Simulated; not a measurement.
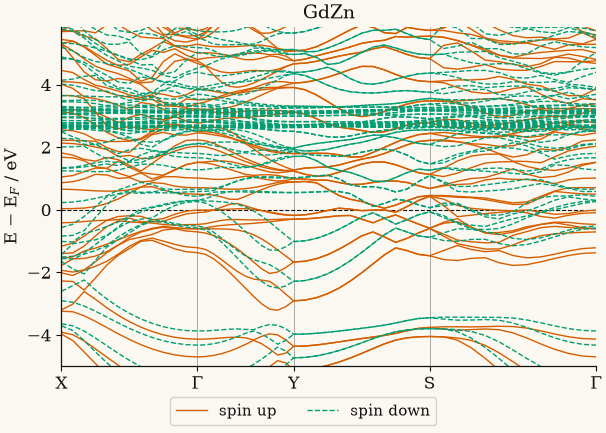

Describe the figure.

Band structure of a (110) slab cut from GdZn (Pm-3m), ended by GdZn planes, 8 atoms in the cell. DFT PBE+U, scalar-relativistic, plane waves, PAW, Ueff = 6 eV on Gd f, spin-polarised, 7×5×1 k mesh, 420 eV cutoff. Energies are counted from the Fermi level.

A metal: 2 spin-up and 5 spin-down bands cross the Fermi level along this path. Bands cross the Fermi level on every line of the path.

The run may have settled in a state above the lowest, so this need not be the ground state. Spin-orbit coupling is left out, which matters for Gd.

Cost: the run behind this (8 atoms in its input, 3 SCF iterations) took 3.4 min of wall time on 4 threads of Arm Neoverse V2, with a peak memory of 3.5 GiB. The host was shared, and the program was a development build.
